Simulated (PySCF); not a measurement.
**CH₇N₂Si (SMILES C[Si](N)N) (doublet): density, localisation and related maps**

```xyz
11

C    -0.9898   -1.0432    0.6792
Si    0.3584    0.2979    0.4976
N     1.7638   -0.1107   -0.4242
N    -0.3644    1.5645   -0.4491
H    -1.8556   -0.6675    1.2148
H    -0.6178   -1.9105    1.2162
H    -1.3220   -1.3723   -0.3041
H     1.6715   -0.1458   -1.4314
H     2.3470   -0.8659   -0.1041
H    -1.2291    1.9667   -0.1270
H     0.2436    2.2894   -0.7940
```

Geometry: GFN2-xTB.

All numbers below come from PySCF, UKS B3LYP, pcH-1 on C H N Si, non-relativistic, mean-field spin-orbit, GIAO.

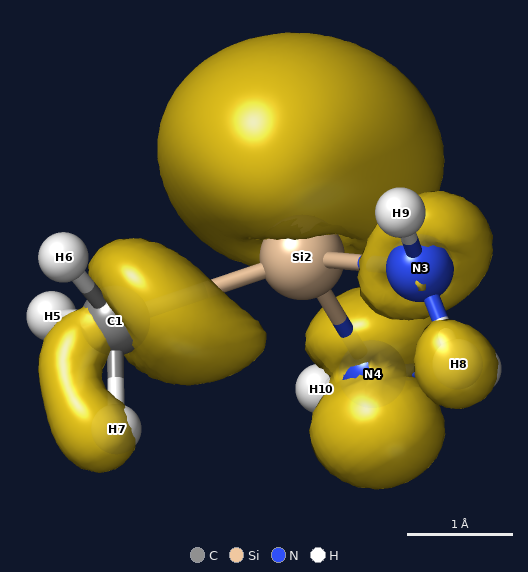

Figure 1. Isosurface of the spin density at +0.015 e/Å³ (yellow), seen from one side.

### Where is the unpaired spin?

The unpaired spin (1 electron) lies mostly on Si2 (about 0.7), N4 (about 0.1) and C1 (about 0.1), in electrons by Hirshfeld's partition.

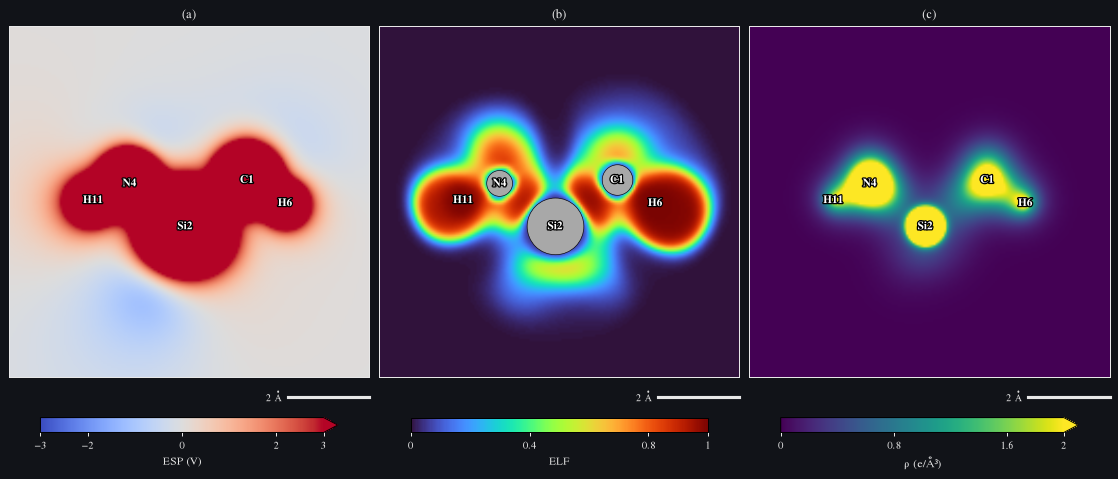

Figure 2. (a) molecular electrostatic potential; (b) ELF; (c) electron density on the plane of atoms C1, Si2 and N4. Grey discs cover the atomic cores in the ELF map.

### What do the fields say about this system?

- Atoms in the plane: C, Si, N and H.
- Si–N (1.74 Å): ρ at the midpoint is about 1.1 e/Å³; the ELF peaks at about 0.90 between the atoms: a polar covalent bond.
- C–Si (1.91 Å): ρ is about 0.9 e/Å³ halfway; the ELF peaks at about 0.95 between the atoms (a covalent bond).
- N–H (1.01 Å): ρ is about 2.8 e/Å³ halfway; the ELF climbs to about 1 towards the hydrogen, as it does in any bond to H (a covalent bond by its length).
- C–H (1.09 Å): the density is about 1.9 e/Å³ at the midpoint; the ELF climbs to about 1 towards the hydrogen; an ordinary covalent bond to hydrogen.
- Outside the dense part of the molecule the potential is most negative (−1.1 V) near N3, which lies off the plane.

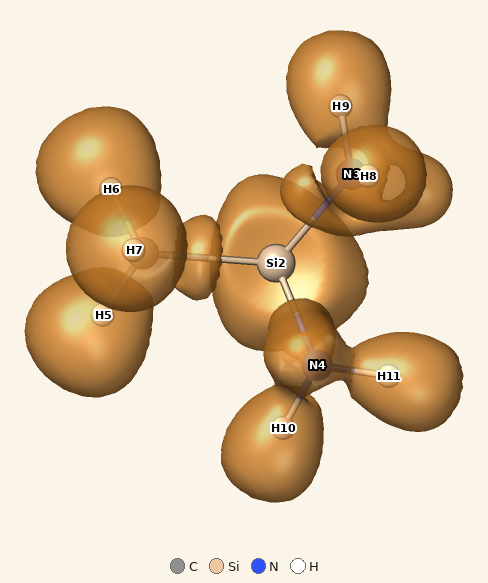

Figure 3. Isosurface of the ELF at 0.8 (orange), seen across its widest extent. Core shells and regions of very low density are left out.

### What do the ELF domains correspond to?

The ELF exceeds this value in one region between bonded C–Si atoms (shared pairs), three regions around hydrogen nuclei, one lobe on Si, pointing away from the bonds (non-bonding electrons) and two joined regions spread over several atoms (H, N), in which their bonds and any lone pairs are merged.


Si–N (1.73 Å): the ELF peaks at about 0.90 between the atoms; a polar covalent bond.

Cost: the PySCF run behind this (11 atoms in its input) took 22 s of wall time on one thread of Arm Neoverse V1, with a peak memory of 0.69 GiB. The host was shared with other jobs.
